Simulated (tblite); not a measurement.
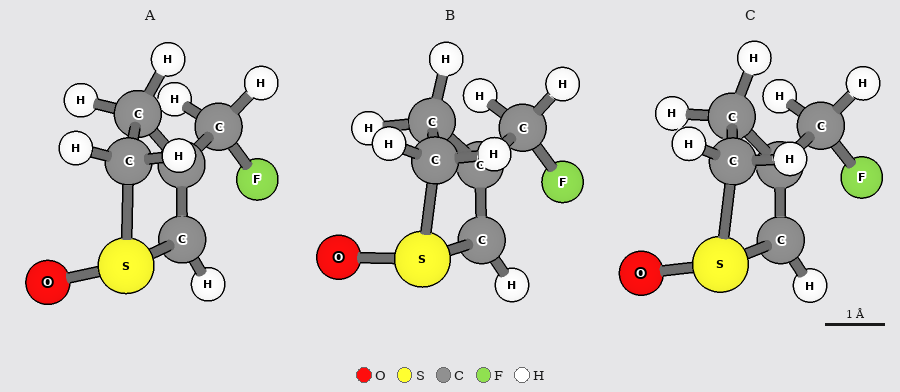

3 geometries from one relaxation of C5H7FOS, in shuffled order. The picture is a ball-and-stick view, seen from a free direction.

Theory: tblite 0.8.0, GFN2-xTB geometry optimisation, gas phase. 

Q: Put them in the order of the run, from the start to the converged end.

A: B, C, A. They are steps 0, 18, 59, at +0.547 eV, +0.036 eV relative to the last. Over 59 geometry steps the energy falls by 0.547 eV. The atom that moves furthest after the best rigid fit is an H atom (0.53 Å). By element the largest moves are H 0.53 Å, O 0.48 Å, C 0.17 Å, S 0.15 Å, F 0.13 Å. Among the contacts that change: O–S 1.548 → 1.463 Å, C–H 1.146 → 1.094 Å, C–S 1.827 → 1.864 Å, C–C 1.466 → 1.503 Å. Among the angles between lasting bonds that change: S–C–C 95.5° → 107.2°, S–C–C 106.7° → 114.0°, C–C–H 104.7° → 110.4°.

Time and hardware: the GFN2-xTB geometry optimisation behind this (15 atoms in its input) took 0.41 s of wall time on one thread of Arm Neoverse V1, with a peak memory of 0.18 GiB. The host was shared with other jobs.
